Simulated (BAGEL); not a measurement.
# UHF/STO-3G (density fitting with qzvpp-jkfit) run of CH4GeNO (SMILES [N]=C[O][GeH3])

Aim: the energy change on altering one bond length of CH4GeNO at UHF/STO-3G (density fitting with qzvpp-jkfit), from 2 runs. 

The results are computed with BAGEL 1.2.2.

37 further runs of the same task are left out: 4 that didn't finish, 33 set aside as unsound or not needed.

### 1 The structure to begin with

The species is CH4GeNO (8 atoms), meant as a doublet with charge 0. SMILES: `[N]=C[O][GeH3]`. The shape comes from GFN2-xTB, which is rough for such elements, and wasn't checked as a minimum.

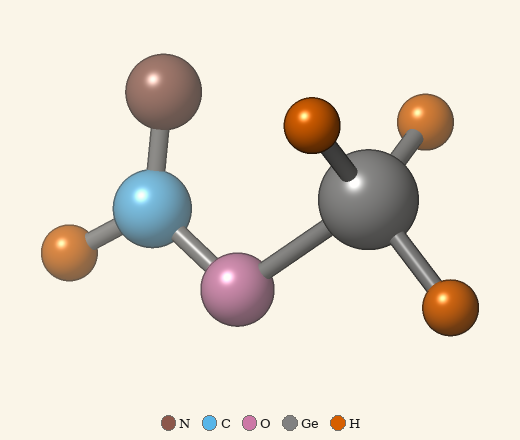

The structure, seen from a chosen angle (nitrogen brown, carbon blue, oxygen pink, germanium grey, hydrogen orange).

### 2 A single-point energy at UHF/STO-3G (density fitting with qzvpp-jkfit)

File input.json:

```json
{ "bagel" : [

{
  "title" : "molecule",
  "basis" : "sto-3g",
  "df_basis" : "qzvpp-jkfit",
  "angstrom" : true,
  "geometry" : [
    { "atom" : "N", "xyz" : [    1.104080,   -0.761750,    1.075290 ] },
    { "atom" : "C", "xyz" : [    1.346680,    0.265090,    0.432980 ] },
    { "atom" : "O", "xyz" : [    0.479070,    0.832670,   -0.388540 ] },
    { "atom" : "Ge", "xyz" : [   -1.071010,   -0.151400,   -0.386280 ] },
    { "atom" : "H", "xyz" : [    2.314440,    0.779300,    0.506490 ] },
    { "atom" : "H", "xyz" : [   -1.594160,   -0.108420,    1.010060 ] },
    { "atom" : "H", "xyz" : [   -0.707630,   -1.507670,   -0.889940 ] },
    { "atom" : "H", "xyz" : [   -1.871450,    0.652180,   -1.360070 ] }
  ]
},
{ "title" : "uhf", "nopen" : 1 },
{ "title" : "print", "file" : "orbitals.molden", "orbitals" : true }

]}
```

Launch:

```sh
$ BAGEL_NUM_THREADS=1 BAGEL input.json > input.out
```

Output:

```text
* using 1 threads per process

  ===============================================================
  ===============================================================

  *** Geometry ***

  { "atom" : "N", "xyz" : [      2.086409,     -1.439499,      2.032004 ] },
  { "atom" : "C", "xyz" : [      2.544856,      0.500947,      0.818214 ] },
  { "atom" : "O", "xyz" : [      0.905311,      1.573518,     -0.734234 ] },
  { "atom" : "Ge", "xyz" : [     -2.023916,     -0.286105,     -0.729963 ] },
  { "atom" : "H", "xyz" : [      4.373658,      1.472664,      0.957127 ] },
  { "atom" : "H", "xyz" : [     -3.012526,     -0.204884,      1.908737 ] },
  { "atom" : "H", "xyz" : [     -1.337227,     -2.849083,     -1.681743 ] },
  { "atom" : "H", "xyz" : [     -3.536528,      1.232442,     -2.570160 ] },

  Number of auxiliary basis functions:      567

  Since a DF basis is specified, we compute 2- and 3-index integrals:
    o Being stored without compression. Storage requirement is 0.006 GB

  Number of basis functions:       37
  Number of electrons      :       57

    * METHOD: MOLECULE                             0.26

  *** Open-shell HF ***

  === Nuclear Repulsion ===
   265.3240764658

      * DIIS with orbital gradients will be used.

  === UHF iteration (sto-3g) ===
      0      -2218.92537517          0.03152058           0.08
      1      -2219.01624007          0.01271947           0.08
      2      -2219.03126888          0.00596254           0.08
      3      -2219.03521923          0.00108456           0.08
      4      -2219.03637915          0.00054838           0.08
      5      -2219.03728352          0.00026184           0.07
      6      -2219.03877440          0.00011602           0.07
      7      -2219.03981589          0.00007730           0.07
      8      -2219.04063219          0.00007052           0.07
      9      -2219.04093931          0.00006347           0.07
     10      -2219.04181186          0.00006370           0.08
     11      -2219.04200455          0.00005672           0.08
     12      -2219.04189311          0.00002416           0.08
     13      -2219.04207107          0.00000824           0.08
     14      -2219.04207062          0.00000342           0.08
     15      -2219.04207205          0.00000153           0.07
     16      -2219.04207206          0.00000059           0.07
     17      -2219.04207206          0.00000031           0.07
     18      -2219.04207206          0.00000017           0.07
     19      -2219.04207206          0.00000004           0.08
     20      -2219.04207206          0.00000001           0.08
     21      -2219.04207206          0.00000001           0.08
     22      -2219.04207206          0.00000001           0.08
    * SCF iteration converged.

    * S^2 (UHF) is 0.9820

    * Permanent dipole moment:
           (    0.451539,    -0.115953,     0.290680) a.u.

    * METHOD: UHF                                  1.88

    * METHOD: PRINT                                0.00

  ===============================================================
```

Wall time 2.3 s (1 thread of Arm Neoverse V1, shared host).

### 3 The distorted shape, same level

File input.json:

```json
{ "bagel": [

{
  "title": "molecule",
  "basis": "sto-3g",
  "df_basis": "qzvpp-jkfit",
  "angstrom": true,
  "geometry": [
    { "atom": "N", "xyz": [    0.813714,   -0.916033,    1.053234 ] },
    { "atom": "C", "xyz": [    1.056314,    0.110807,    0.410924 ] },
    { "atom": "O", "xyz": [    0.188704,    0.678387,   -0.410596 ] },
    { "atom": "Ge", "xyz": [   -1.361376,   -0.305683,   -0.408336 ] },
    { "atom": "H", "xyz": [    2.314440,    0.779300,    0.506490 ] },
    { "atom": "H", "xyz": [   -1.884526,   -0.262703,    0.988004 ] },
    { "atom": "H", "xyz": [   -0.997996,   -1.661953,   -0.911996 ] },
    { "atom": "H", "xyz": [   -2.161816,    0.497897,   -1.382126 ] }
  ]
},
{
  "title": "uhf",
  "nopen": 1
},
{
  "title": "print",
  "file": "orbitals.molden",
  "orbitals": true
}

]}
```

Launch:

```sh
$ BAGEL_NUM_THREADS=1 BAGEL input.json > input.out
```

Output:

```text
* using 1 threads per process

  ===============================================================
  ===============================================================

  *** Geometry ***

  { "atom" : "N", "xyz" : [      1.537697,     -1.731051,      1.990324 ] },
  { "atom" : "C", "xyz" : [      1.996144,      0.209395,      0.776534 ] },
  { "atom" : "O", "xyz" : [      0.356599,      1.281966,     -0.775914 ] },
  { "atom" : "Ge", "xyz" : [     -2.572628,     -0.577657,     -0.771643 ] },
  { "atom" : "H", "xyz" : [      4.373658,      1.472664,      0.957127 ] },
  { "atom" : "H", "xyz" : [     -3.561238,     -0.496437,      1.867057 ] },
  { "atom" : "H", "xyz" : [     -1.885939,     -3.140636,     -1.723423 ] },
  { "atom" : "H", "xyz" : [     -4.085240,      0.940889,     -2.611840 ] },

  Number of auxiliary basis functions:      567

  Since a DF basis is specified, we compute 2- and 3-index integrals:
    o Being stored without compression. Storage requirement is 0.006 GB

  Number of basis functions:       37
  Number of electrons      :       57

    * METHOD: MOLECULE                             0.26

  *** Open-shell HF ***

  === Nuclear Repulsion ===
   263.7840139351

      * DIIS with orbital gradients will be used.

  === UHF iteration (sto-3g) ===
      0      -2218.86004903          0.03303693           0.08
      1      -2218.95387959          0.01568045           0.07
      2      -2218.97423346          0.00826170           0.07
      3      -2218.98113131          0.00123704           0.08
      4      -2218.98269245          0.00060096           0.08
      5      -2218.98373963          0.00029711           0.07
      6      -2218.98532218          0.00015679           0.08
      7      -2218.98669114          0.00011394           0.08
      8      -2218.98738417          0.00010180           0.08
      9      -2218.98773810          0.00010428           0.07
     10      -2218.98820278          0.00009679           0.08
     11      -2218.98862297          0.00009236           0.07
     12      -2218.98811873          0.00006438           0.08
     13      -2218.98897957          0.00006241           0.07
     14      -2218.98916896          0.00003550           0.08
     15      -2218.98918061          0.00000789           0.08
     16      -2218.98918233          0.00000364           0.08
     17      -2218.98918219          0.00000222           0.08
     18      -2218.98918257          0.00000114           0.07
     19      -2218.98918258          0.00000022           0.08
     20      -2218.98918258          0.00000017           0.08
     21      -2218.98918258          0.00000003           0.07
     22      -2218.98918258          0.00000002           0.08
     23      -2218.98918258          0.00000001           0.08
     24      -2218.98918258          0.00000000           0.08
    * SCF iteration converged.

    * S^2 (UHF) is 1.0319

    * Permanent dipole moment:
           (    0.489991,    -0.121326,     0.312550) a.u.

    * METHOD: UHF                                  2.02

    * METHOD: PRINT                                0.00

  ===============================================================
```

Wall time 2.4 s (1 thread of Arm Neoverse V1, shared host).

### 4 Results

At UHF/STO-3G (density fitting with qzvpp-jkfit):

| quantity | value |
| --- | --- |
| first shape: total energy | -2219.04207 Eh |
| first shape: dipole moment | 1.40 D |
| first shape: ⟨S²⟩ | 0.982 |
| distorted shape: total energy | -2218.98918 Eh |
| distorted shape: dipole moment | 1.51 D |
| distorted shape: ⟨S²⟩ | 1.032 |
| energy change with the C2–H5 bond stretched from 1.098 to 1.428 Å | 1.439 eV |

**Reading.** With the C2–H5 bond stretched from 1.098 to 1.428 Å the energy rises by 1.44 eV (33 kcal/mol). The first shape isn't relaxed at this level, so the change isn't measured from a minimum. The minimal basis adds a large error of its own. ⟨S²⟩ (first shape) is 0.98 where a pure doublet has 0.75: the reference is spin-contaminated. ⟨S²⟩ (distorted shape) is 1.03 where a pure doublet has 0.75: the reference is spin-contaminated.
